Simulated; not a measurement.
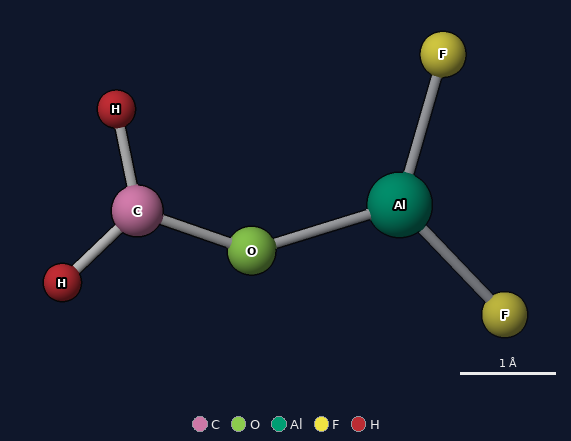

Fig. 1: The structure as given in the input (ball-and-stick view, seen at a tilt). Sticks mark near contacts.

**Run report: CH2AlF2O, single-point calculation**

System: CH2AlF2O, multiplicity 2.
Method: MP2/def2-SVP, UHF.

The geometry was optimised with PBE0/def2-SVP.

Input:
```yaml
crystal:
  periodic: [false, false, false]
  atoms:
    - symbol: C
      position_ang: [-0.300059, 1.004235, 0.676683]
    - symbol: O
      position_ang: [-0.441570, -0.145547, 0.004818]
    - symbol: Al
      position_ang: [0.278448, -1.190011, -1.096043]
    - symbol: F
      position_ang: [-0.488283, -2.600260, -1.460207]
    - symbol: F
      position_ang: [1.717627, -0.849427, -1.824408]
    - symbol: H
      position_ang: [0.516649, 1.683709, 0.415584]
    - symbol: H
      position_ang: [-1.147811, 1.324601, 1.286073]
basis:
  gaussian:
    orbitals: def2-SVP
magnetization:
  spin_polarized: true
  initial_magnetization: 1
correlation:
  method: mp2
  frozen_orbitals: {Al: 5, C: 1, F: 1, H: 0, O: 1}
```

Run on 1 thread of AMD EPYC (Zen 5), 176 GiB of memory available, shared host.

Run as:
```bash
dft run molecule.yaml --threads 1 --pin off --max-ram 3480MiB --events-out events.jsonl --progress --plain --runs-dir runs
```

The program's output:
```
Functional definition: HF
  name "HF"
  exchange = exact_x
  correlation = 0
791 factors; integrals over basis functions are off by at most 1.1e-3 eV
mean field evaluation 1: about -15085.5377 eV, gradient 3.1e1 eV
mean field evaluation 2: about -15085.5993 eV, gradient 3.1e1 eV
mean field evaluation 4: about -15089.1054 eV, gradient 2.2e0 eV
mean field evaluation 8: about -15089.1622 eV, gradient 4.2e-1 eV
mean field evaluation 16: about -15089.1654 eV, gradient 3.3e-6 eV
mean field -15089.16538273 eV, -554.5166000115 hartree, gradient 3.3e-6 eV, S^2 0.761601; 0 other end points of the search recorded, 0 dependent functions left out
9 core orbitals not correlated: weight in the atoms' cores, before any rotation towards them, 1.000 or more for the frozen orbitals, at most 0.000 for the correlated occupied ones
reference -15089.16538273 eV, -554.5166000115 hartree; 15, 14 occupied and 60, 61 virtual orbitals, 791 factors
second order -19.69401177 eV of doubles, -0.00000000 eV of singles
Total energy: -15108.85939450 eV, -555.2403415951 hartree
```

Results in brief:

```tsv
quantity	value
outcome	converged
total energy	−555.240342 hartree
SCF energy	−554.516600 hartree
MP2 energy	−555.240342 hartree
correlation energy	−0.723742 hartree
basis functions	84
⟨S²⟩	0.762
SCF solution under orbital rotations	stable
wall time	0.68 s
peak memory	0.17 GiB
```
